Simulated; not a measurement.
**BH$_{5}$S: energy and gradient calculation**

System: BH$_{5}$S, SMILES [BH3-][SH2+].
Method: CCSDT/3-21G, RHF, dkh2.

The geometry comes from this level: PBE0-D4/def2-TZVP.

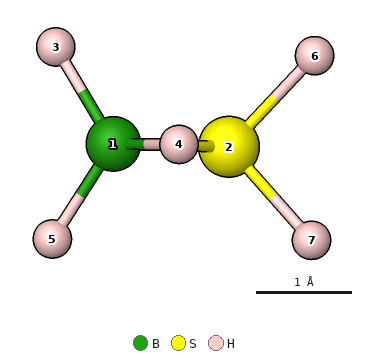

The structure as given in the input (ball-and-stick view, seen at a tilt; atoms are numbered from 1 in the order of the input). Bond lengths as drawn: B–H 1.20 to 1.21 Å, B–S 1.98 Å and H–S 1.35 Å.

Input file:
```yaml
crystal:
  periodic: [false, false, false]
  atoms:
    - {symbol: B, position_ang: [-0.525600, -0.461500, -0.504300]}
    - {symbol: S, position_ang: [0.568600, 0.977600, 0.290900]}
    - {symbol: H, position_ang: [-1.623200, 0.036400, -0.431500]}
    - {symbol: H, position_ang: [-0.344400, -1.447600, 0.159700]}
    - {symbol: H, position_ang: [-0.075400, -0.482100, -1.624500]}
    - {symbol: H, position_ang: [0.286000, 0.903800, 1.604900]}
    - {symbol: H, position_ang: [1.775400, 0.405500, 0.458900]}
basis:
  gaussian:
    orbitals: 3-21G.json
    fitting: {mean_field: def2-universal-jkfit, correlation: cc-pVDZ-rifit.json}
hamiltonian: {pseudopotentials: {relativity: dkh2}}
correlation: {method: ccsdt, electrons: outside_noble_gas}
output: {forces: true}
```

Run as:
```bash
dft run molecule.yaml --threads 1 --pin off --max-ram 2610MiB --events-out events.jsonl --progress --plain --runs-dir runs
```

The program's output:
```
Error: YAML parse error: error: line 15 column 46: unknown variant `dkh2`, expected one of scalar, none
  --> <input>:15:46
   |
13 |     orbitals: 3-21G.json
14 |     fitting: {mean_field: def2-universal-jkfit, correlation: cc-pVDZ-rifit.json}
15 | hamiltonian: {pseudopotentials: {relativity: dkh2}}
   |                                              ^ unknown variant `dkh2`, expected one of scalar, none
16 | correlation: {method: ccsdt, electrons: outside_noble_gas}
17 | output: {forces: true}
   |
```

What the run reported:

```tsv
quantity	value
outcome	refused by the program
hardware	1 thread of Intel Xeon @ 2.50GHz (Skylake/Cascade Lake), 128 GiB of memory available, shared host
```

Some settings of this run were drawn to be unusual or wrong (relativity set to dkh2 (from default)). The program refused the input: “YAML parse error: error: line 15 column 46: unknown variant `dkh2`, expected one of scalar, none --> <input>:15:46 | 13 | orbitals: 3-21G.json 14 | fitting: {mean_field: def2-universal-jkfit, correlation: cc-pVDZ-rifit.json} 15 | hamiltonian: {pseudopotentials: {relativity: dkh2}} | ^ unknown variant `dkh2`, expected …”

Time and hardware: the run behind this (7 atoms in its input) lasted 0.04 s of wall time on one thread of Intel Xeon Platinum 8259CL (Skylake/Cascade Lake). The machine was shared, so the time is rough. The program was a development build.
